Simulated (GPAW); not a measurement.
# Where the electrons go in CsHgBr₃

CsHgBr₃, cubic, space group Pm3̄m (No. 221); a = 5.690 Å. The map shows the electron density less that of free, spherical, neutral atoms set at the same places, in a plane through a Hg atom and its nearest Br neighbour. It comes from a PBE density from GPAW (a 450 eV cutoff and 4 × 4 × 4 k-points). The cell and the atoms were relaxed with PBE first. Green marks more electrons than in the free atoms, pink fewer; grey discs hide the 0.65 Å about each nucleus in or near the plane.

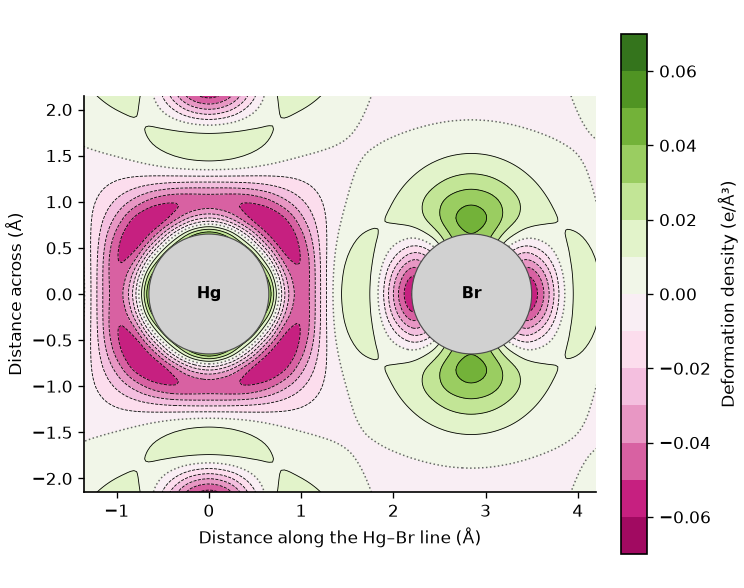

Hg and Br are 2.85 Å apart. Halfway between them the deformation density is 0.012 e/Å³. Summed over the region nearest to each atom, the charges are Br −0.21 e, Cs +0.17 e and Hg +0.45 e (positive: electrons lost). Charges counted in this way are much smaller than oxidation numbers. The structure is taken as given: this run doesn't tell whether it is the form that the compound takes at room conditions.

Unless a measurement is named, the values are calculated.

Cost of the run (GPAW, SCF and density, PBE, CsHgBr3, 5 atoms, k-mesh 4×4×4, cutoff 450 eV): 9.1 s of wall time on 4 MPI ranks of Intel Xeon Platinum 8488C (Sapphire Rapids), shared host.
